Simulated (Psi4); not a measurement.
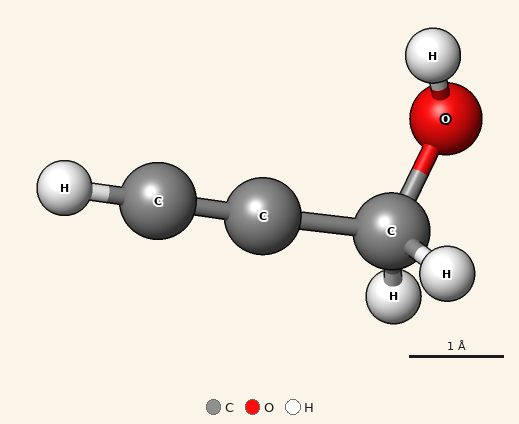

**Figure 1.** The structure (ball-and-stick view, seen at a tilt).

**Run report: C3H4O, property calculation**

System: C3H4O.
Method: M06-L/cc-pVQZ, RKS (Psi4 1.11).

The geometry comes from this level: PBE0-D4/def2-TZVP.

**Input (job.inp)**
```
memory 1600 mb

molecule molecule1 {
  0 1
  C     -0.636000     1.383820    -1.088110
  C     -0.111980     0.626580    -0.318250
  C      0.516910    -0.328850     0.585990
  O     -0.281560    -1.461500     0.847500
  H     -1.103180     2.063540    -1.761060
  H      1.495600    -0.613620     0.175390
  H      0.700350     0.146860     1.552640
  H     -0.580130    -1.816820     0.005890
  units angstrom
  symmetry c1
}

set {
  basis                cc-pVQZ
  reference            rks
  puream               true
  scf_type             df
  dft_radial_points    99
  dft_spherical_points 590
}

e, wfn = energy('m06-l', return_wfn=True)
oeprop(wfn, 'DIPOLE', 'QUADRUPOLE', 'MULLIKEN_CHARGES', 'LOWDIN_CHARGES', title='M06-L')
print_variables()
```

Machine: 1 thread of Intel Xeon @ 2.70GHz, 189 GiB of memory available, shared host.

Run as:
```bash
psi4 -n 1 job.inp job.out
```

**The program's output**
```
Psi4 1.11 release

   => Loading Basis Set <=

    Name: CC-PVQZ
    Role: ORBITAL
    Keyword: BASIS

         ---------------------------------------------------------
                                   SCF
                              RKS Reference
                        1 Threads,   1525 MiB Core
         ---------------------------------------------------------

  ==> Geometry <==

    Molecular point group: c1
    Full point group: C1

    Geometry (in Angstrom), charge = 0, multiplicity = 1:

       Center              X                  Y                   Z               Mass
    ------------   -----------------  -----------------  -----------------  -----------------
         C           -0.515347252601     1.444858025716    -1.153863108348    12.000000000000
         C            0.008672747399     0.687618025716    -0.384003108348    12.000000000000
         C            0.637562747399    -0.267811974284     0.520236891652    12.000000000000
         O           -0.160907252601    -1.400461974284     0.781746891652    15.994914619570
         H           -0.982527252601     2.124578025716    -1.826813108348     1.007825032230
         H            1.616252747399    -0.552581974284     0.109636891652     1.007825032230
         H            0.821002747399     0.207898025716     1.486886891652     1.007825032230
         H           -0.459477252601    -1.755781974284    -0.059863108348     1.007825032230

  Running in c1 symmetry.

  Rotational constants: A =      1.10602  B =      0.15745  C =      0.14246 [cm^-1]
  Rotational constants: A =  33157.56981  B =   4720.32920  C =   4270.95078 [MHz]
  Nuclear repulsion =  102.524720575528065

  Charge       = 0
  Multiplicity = 1
  Electrons    = 30
  Nalpha       = 15
  Nbeta        = 15

  ==> Algorithm <==

  SCF Algorithm Type is DF.
  DIIS enabled.
  MOM disabled.
  Fractional occupation disabled.
  Guess Type is SAD.
  Energy threshold   = 1.00e-06
  Density threshold  = 1.00e-06
  Integral threshold = 1.00e-12

  ==> Primary Basis <==

  Basis Set: CC-PVQZ
    Blend: CC-PVQZ
    Number of shells: 100
    Number of basis functions: 340
    Number of Cartesian functions: 420
    Spherical Harmonics?: true
    Max angular momentum: 4

  ==> DFT Potential <==

   => LibXC <=

    Version 7.1.2

   => Composite Functional: M06-L <=

    M06-L Meta-GGA XC Functional

    Deriv               =              1
    GGA                 =           TRUE
    Meta                =           TRUE

    Exchange Hybrid     =          FALSE
    MP2 Hybrid          =          FALSE

   => Exchange Functionals <=

    1.0000   XC_MGGA_X_M06_L

   => Correlation Functionals <=

    1.0000   XC_MGGA_C_M06_L

   => LibXC Density Thresholds  <==

    XC_MGGA_C_M06_L:  1.00E-12
    XC_MGGA_X_M06_L:  1.00E-15

   => Molecular Quadrature <=

    Radial Scheme          =       TREUTLER
    Pruning Scheme         =           NONE
    Nuclear Scheme         =       TREUTLER

    Blocking Scheme        =         OCTREE
    BS radius alpha        =              1
    Pruning alpha          =              1
    Radial Points          =             99
    Spherical Points       =            590
    Total Points           =         445028
    Total Blocks           =           3159
    Max Points             =            256
    Max Functions          =            326
    Weights Tolerance      =       1.00E-15

   => Loading Basis Set <=

    Name: (CC-PVQZ AUX)
    Role: JKFIT
    Keyword: DF_BASIS_SCF

  ==> Integral Setup <==

  DFHelper Memory: AOs need 0.541 GiB; user supplied 0.541 GiB.
  SCF_SUBTYPE=INCORE selected. In-core MEM_DF algorithm will be used.
  Using in-core AOs.

  ==> MemDFJK: Density-Fitted J/K Matrices <==

    J tasked:                   Yes
    K tasked:                    No
    wK tasked:                   No
    Memory [MiB]:               553
    Algorithm:                 Core
    Schwarz Cutoff:           1E-12
    Mask sparsity (%):       5.9948
    Fitting Condition:        1E-10

   => Auxiliary Basis Set <=

  Basis Set: (CC-PVQZ AUX)
    Blend: CC-PVQZ-JKFIT
    Number of shells: 164
    Number of basis functions: 628
    Number of Cartesian functions: 832
    Spherical Harmonics?: true
    Max angular momentum: 5

  Cached 7.2% of DFT collocation blocks in 0.554 [GiB].

  Minimum eigenvalue in the overlap matrix is 9.0552551231E-06.
  Reciprocal condition number of the overlap matrix is 1.0745870302E-06.
    Using symmetric orthogonalization.

  ==> Pre-Iterations <==

  SCF Guess: Superposition of Atomic Densities via on-the-fly atomic UHF (no occupation information).

   -------------------------
    Irrep   Nso     Nmo
   -------------------------
     A        340     340
   -------------------------
    Total     340     340
   -------------------------

  ==> Iterations <==

                           Total Energy        Delta E     RMS |[F,P]|

   @DF-RKS iter SAD:  -191.17398277171876   -1.91174e+02   0.00000e+00
   @DF-RKS iter   1:  -191.54524760712917   -3.71265e-01   2.63661e-03 ADIIS/DIIS
   @DF-RKS iter   2:  -191.28606141009871    2.59186e-01   3.52468e-03 ADIIS/DIIS
   @DF-RKS iter   3:  -191.88028892774668   -5.94228e-01   8.46343e-04 ADIIS/DIIS
   @DF-RKS iter   4:  -191.90745566209566   -2.71667e-02   4.68810e-04 ADIIS/DIIS
   @DF-RKS iter   5:  -191.91826043147813   -1.08048e-02   1.77962e-04 ADIIS/DIIS
   @DF-RKS iter   6:  -191.91956951414730   -1.30908e-03   6.42504e-05 DIIS
   @DF-RKS iter   7:  -191.91975056943181   -1.81055e-04   1.37757e-05 DIIS
   @DF-RKS iter   8:  -191.91975641061924   -5.84119e-06   3.49657e-06 DIIS
   @DF-RKS iter   9:  -191.91975690268626   -4.92067e-07   1.89523e-06 DIIS
   @DF-RKS iter  10:  -191.91975707195567   -1.69269e-07   5.23344e-07 DIIS
  Energy and wave function converged.

  ==> Post-Iterations <==

   Electrons on quadrature grid:
      Ntotal   =   29.9999998415 ; deviation = -1.585e-07

    Orbital Energies [Eh]
    ---------------------

    Doubly Occupied:

       1A    -18.977133     2A    -10.125622     3A    -10.052190
       4A    -10.045024     5A     -1.010133     6A     -0.737703
       7A     -0.661547     8A     -0.522612     9A     -0.478168
      10A     -0.439364    11A     -0.421362    12A     -0.333515
      13A     -0.270539    14A     -0.258217    15A     -0.245578

    Virtual:

      16A     -0.004983    17A      0.015827    18A      0.043019
      19A      0.059303    20A      0.063308    21A      0.105020
      22A      0.141308    23A      0.159206    24A      0.183839
      25A      0.209701    26A      0.232410    27A      0.250532
      28A      0.255580    29A      0.277871    30A      0.284831
      31A      0.293503    32A      0.313116    33A      0.321431
      34A      0.345246    35A      0.351966    36A      0.376464
      37A      0.417863    38A      0.426805    39A      0.439277
      40A      0.465861    41A      0.486072    42A      0.509695
      43A      0.539397    44A      0.547111    45A      0.558007
      46A      0.594602    47A      0.638059    48A      0.656895
      49A      0.661479    50A      0.685439    51A      0.707211
      52A      0.718773    53A      0.738351    54A      0.756729
      55A      0.802189    56A      0.815054    57A      0.851998
      58A      0.887092    59A      0.903590    60A      0.932585
      61A      0.943776    62A      0.954505    63A      0.964510
      64A      0.971175    65A      0.993207    66A      1.005784
      67A      1.052330    68A      1.055299    69A      1.092545
      70A      1.121591    71A      1.263723    72A      1.269354
      73A      1.294076    74A      1.340597    75A      1.369114
      76A      1.394389    77A      1.414173    78A      1.419814
      79A      1.452832    80A      1.509750    81A      1.562092
      82A      1.610792    83A      1.625077    84A      1.647528
      85A      1.666264    86A      1.678170    87A      1.685527
      88A      1.709162    89A      1.715859    90A      1.737041
      91A      1.750101    92A      1.773536    93A      1.820941
      94A      1.841299    95A      1.848985    96A      1.885389
      97A      1.904131    98A      1.920287    99A      1.924632
     100A      1.957665   101A      1.968631   102A      1.980162
     103A      2.028509   104A      2.043247   105A      2.065681
     106A      2.083301   107A      2.117756   108A      2.136894
     109A      2.168993   110A      2.207100   111A      2.217269
     112A      2.253544   113A      2.282778   114A      2.316490
     115A      2.325850   116A      2.336739   117A      2.381122
     118A      2.399419   119A      2.436880   120A      2.445126
     121A      2.461513   122A      2.493643   123A      2.519442
     124A      2.547052   125A      2.557001   126A      2.588488
     127A      2.643710   128A      2.684790   129A      2.709610
     130A      2.731272   131A      2.750084   132A      2.792539
     133A      2.852698   134A      2.863332   135A      2.909604
     136A      2.923013   137A      2.957446   138A      3.008667
     139A      3.062433   140A      3.110333   141A      3.159869
     142A      3.190849   143A      3.214600   144A      3.250964
     145A      3.292781   146A      3.355402   147A      3.389903
     148A      3.446032   149A      3.519013   150A      3.541596
     151A      3.601112   152A      3.630411   153A      3.661751
     154A      3.698283   155A      3.737825   156A      3.805839
     157A      3.824437   158A      3.846959   159A      3.906722
     160A      3.968900   161A      4.003801   162A      4.043840
     163A      4.085175   164A      4.135320   165A      4.180152
     166A      4.214054   167A      4.227625   168A      4.261732
     169A      4.362197   170A      4.415857   171A      4.452934
     172A      4.575017   173A      4.665572   174A      4.682714
     175A      4.795480   176A      4.834590   177A      4.845079
     178A      4.850394   179A      4.927158   180A      5.118315
     181A      5.233437   182A      5.237598   183A      5.259974
     184A      5.271210   185A      5.287316   186A      5.307067
     187A      5.370430   188A      5.381527   189A      5.456824
     190A      5.526613   191A      5.549257   192A      5.575372
     193A      5.585876   194A      5.618288   195A      5.681523
     196A      5.693099   197A      5.703808   198A      5.757031
     199A      5.767834   200A      5.795500   201A      5.801793
     202A      5.841639   203A      5.861284   204A      5.897249
     205A      5.948999   206A      5.972121   207A      5.997974
     208A      6.010569   209A      6.016662   210A      6.084940
     211A      6.128519   212A      6.160992   213A      6.168032
     214A      6.176715   215A      6.192303   216A      6.214837
     217A      6.230599   218A      6.260109   219A      6.268378
     220A      6.305468   221A      6.370897   222A      6.383767
     223A      6.399946   224A      6.436355   225A      6.448419
     226A      6.475829   227A      6.522198   228A      6.561578
     229A      6.608135   230A      6.658495   231A      6.706557
     232A      6.728770   233A      6.789857   234A      6.841950
     235A      6.884392   236A      6.906368   237A      6.947439
     238A      6.950423   239A      7.060000   240A      7.074777
     241A      7.113903   242A      7.141469   243A      7.213642
     244A      7.216663   245A      7.327367   246A      7.374057
     247A      7.409475   248A      7.429975   249A      7.462082
     250A      7.526689   251A      7.554558   252A      7.592880
     253A      7.621918   254A      7.657901   255A      7.773502
     256A      7.801310   257A      7.854306   258A      7.880874
     259A      7.920558   260A      7.946157   261A      7.973274
     262A      7.978063   263A      8.028546   264A      8.034952
     265A      8.096848   266A      8.119089   267A      8.166092
     268A      8.183965   269A      8.226077   270A      8.255726
     271A      8.283440   272A      8.340602   273A      8.372545
     274A      8.477159   275A      8.487615   276A      8.570350
     277A      8.600217   278A      8.627886   279A      8.710918
     280A      8.725831   281A      8.745749   282A      8.805395
     283A      8.853040   284A      8.892650   285A      8.908505
     286A      8.955114   287A      8.983449   288A      9.008700
     289A      9.105371   290A      9.123588   291A      9.158356
     292A      9.272241   293A      9.291897   294A      9.324228
     295A      9.371362   296A      9.660541   297A      9.715638
     298A      9.802860   299A      9.947147   300A      9.965000
     301A      9.993538   302A     10.056513   303A     10.142096
     304A     10.202730   305A     10.271378   306A     10.358565
     307A     10.418849   308A     10.474933   309A     10.552543
     310A     10.625843   311A     10.674297   312A     10.792432
     313A     10.925650   314A     11.135326   315A     11.287405
     316A     11.309526   317A     11.372714   318A     11.497523
     319A     11.625981   320A     11.649798   321A     11.735309
     322A     11.775580   323A     11.838373   324A     12.104393
     325A     12.154766   326A     12.205833   327A     12.377369
     328A     12.618151   329A     12.695399   330A     12.951989
     331A     13.215748   332A     13.250940   333A     14.232440
     334A     14.323901   335A     14.499090   336A     16.439712
     337A     22.858708   338A     25.509677   339A     26.143614
     340A     42.980257

    Final Occupation by Irrep:
              A
    DOCC [    15 ]
    NA   [    15 ]
    NB   [    15 ]

  @DF-RKS Final Energy:  -191.91975707195567

   => Energetics <=

    Nuclear Repulsion Energy =            102.5247205755280646
    One-Electron Energy =                -462.5576582370253504
    Two-Electron Energy =                 194.4436893701680447
    DFT Exchange-Correlation Energy =     -26.3305087806264346
    Empirical Dispersion Energy =           0.0000000000000000
    VV10 Nonlocal Energy =                  0.0000000000000000
    Total Energy =                       -191.9197570719556722

Computation Completed

Properties will be evaluated at   0.000000,   0.000000,   0.000000 [a0]

Properties computed using the SCF density matrix

 Multipole Moments:

 ------------------------------------------------------------------------------------
     Multipole            Electronic (a.u.)      Nuclear  (a.u.)        Total (a.u.)
 ------------------------------------------------------------------------------------

 L = 1.  Multiply by 2.5417464519 to convert [e a0] to [Debye]
 Dipole X            :         -0.7755382            0.9322443            0.1567061
 Dipole Y            :          0.0663185            0.0158752            0.0821936
 Dipole Z            :         -0.1855604           -0.2682528           -0.4538132
 Magnitude           :                                                    0.4870924

 ------------------------------------------------------------------------------------

	total time  =        338 seconds =       5.63 minutes

Properties will be evaluated at   0.000000,   0.000000,   0.000000 [a0]

Properties computed using the M06-L density matrix

 Multipole Moments:

 ------------------------------------------------------------------------------------
     Multipole            Electronic (a.u.)      Nuclear  (a.u.)        Total (a.u.)
 ------------------------------------------------------------------------------------

 L = 1.  Multiply by 2.5417464519 to convert [e a0] to [Debye]
 Dipole X            :         -0.7755382            0.9322443            0.1567061
 Dipole Y            :          0.0663185            0.0158752            0.0821936
 Dipole Z            :         -0.1855604           -0.2682528           -0.4538132
 Magnitude           :                                                    0.4870924

 L = 2.  Multiply by 1.3450342976 to convert [e a0^2] to [Debye ang]
 Quadrupole XX       :        -48.1464083           31.0782356          -17.0681727
 Quadrupole XY       :         19.5543774          -20.2004688           -0.6460915
 Quadrupole XZ       :        -25.8169440           27.6828570            1.8659130
 Quadrupole YY       :       -157.6198105          140.8015853          -16.8182251
 Quadrupole YZ       :         89.1482775          -88.2383919            0.9098857
 Quadrupole ZZ       :        -92.0954942           74.8128708          -17.2826234
 Traceless XX        :         51.1408294          -51.1526616           -0.0118323
 Traceless YY        :        -58.3325728           58.5706880            0.2381153
 Traceless ZZ        :          7.1917434           -7.4180264           -0.2262830

 ------------------------------------------------------------------------------------
  Mulliken Charges: (a.u.)
   Center  Symbol    Alpha    Beta     Spin     Total
       1     C     2.56437  2.56437  0.00000  0.87127
       2     C     3.29295  3.29295  0.00000 -0.58591
       3     C     2.41425  2.41425  0.00000  1.17150
       4     O     4.24271  4.24271  0.00000 -0.48543
       5     H     0.74770  0.74770  0.00000 -0.49540
       6     H     0.67390  0.67390  0.00000 -0.34781
       7     H     0.65427  0.65427  0.00000 -0.30855
       8     H     0.40984  0.40984  0.00000  0.18031

   Total alpha = 15.00000, Total beta = 15.00000, Total charge = -0.00000

  Lowdin Charges: (a.u.)
   Center  Symbol    Alpha    Beta     Spin     Total
       1     C     2.90273  2.90273  0.00000  0.19454
       2     C     3.02438  3.02438  0.00000 -0.04875
       3     C     3.06063  3.06063  0.00000 -0.12127
       4     O     3.62454  3.62454  0.00000  0.75092
       5     H     0.58518  0.58518  0.00000 -0.17037
       6     H     0.54550  0.54550  0.00000 -0.09100
       7     H     0.54095  0.54095  0.00000 -0.08189
       8     H     0.71609  0.71609  0.00000 -0.43218

  Total alpha = 15.00000, Total beta = 15.00000, Total charge = -0.00000

  Variable Map:
  ----------------------------------------------------------------------------
  "CURRENT ENERGY"              =>    -191.919757071956
  "CURRENT REFERENCE ENERGY"    =>    -191.919757071956
  "DD SOLVATION ENERGY"         =>       0.000000000000
  "DFT FUNCTIONAL TOTAL ENERGY" =>    -191.919757071956
  "DFT TOTAL ENERGY"            =>    -191.919757071956
  "DFT VV10 ENERGY"             =>       0.000000000000
  "DFT XC ENERGY"               =>     -26.330508780626
  "GRID ELECTRONS ALPHA"        =>      14.999999920762
  "GRID ELECTRONS BETA"         =>      14.999999920762
  "GRID ELECTRONS TOTAL"        =>      29.999999841524
  "NUCLEAR REPULSION ENERGY"    =>     102.524720575528
  "ONE-ELECTRON ENERGY"         =>    -462.557658237025
  "PCM POLARIZATION ENERGY"     =>       0.000000000000
  "PE ENERGY"                   =>       0.000000000000
  "SCF ITERATION ENERGY"        =>    -191.919757071956
  "SCF ITERATIONS"              =>      10.000000000000
  "SCF TOTAL ENERGY"            =>    -191.919757071956
  "TWO-ELECTRON ENERGY"         =>     194.443689370168
  "XC GRID RADIAL POINTS"       =>      99.000000000000
  "XC GRID SPHERICAL POINTS"    =>     590.000000000000
  "XC GRID TOTAL POINTS"        =>  445028.000000000000

  Array Variable Map:
  ----------------------------------------------------------------------------
  "CURRENT DIPOLE"              =>       0.156706068862 ... -0.453813215092 1 by 3
  "M06-L DIPOLE"                =>       0.156706068862 ... -0.453813215092 1 by 3
  "M06-L QUADRUPOLE"            =>     -17.068172655340 ... -17.282623394999 1 by 6
  "SCF DIPOLE"                  =>       0.156706068862 ... -0.453813215092 1 by 3
  "SCF TOTAL ENERGIES"          =>    -191.173982771719 ... -191.919757071956 1 by 11

    Psi4 run time: 0:05:38.80
```

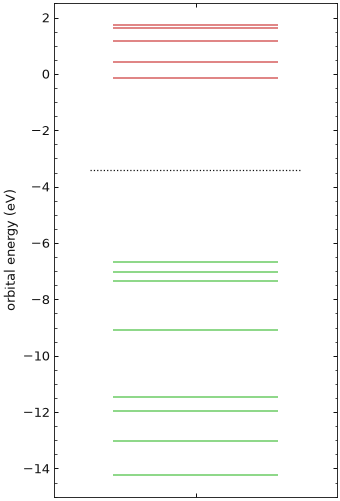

**Figure 2.** Orbital energies near the frontier; the dotted line parts filled from empty levels, and levels within 0.02 eV of each other stand side by side. Highest filled −6.68 eV, lowest empty −0.14 eV, 6.54 eV apart.

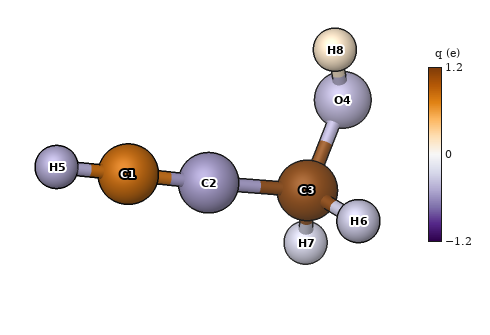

**Figure 3.** Mulliken charges, as the colour of each atom (ball-and-stick view, seen at a tilt; atoms are numbered from 1 in the order of the input). By element: C −0.59 to +1.17, O −0.49 and H −0.50 to +0.18 e.

**Key numbers**

```json
{"quantity": "outcome", "value": "converged"}
{"quantity": "total energy", "value": "−191.919757 hartree"}
{"quantity": "basis functions", "value": "340"}
{"quantity": "HOMO", "value": "−6.68 eV"}
{"quantity": "LUMO", "value": "−0.14 eV"}
{"quantity": "dipole moment", "value": "1.24 D"}
{"quantity": "wall time", "value": "5.7 min"}
{"quantity": "peak memory", "value": "1.4 GiB"}
```
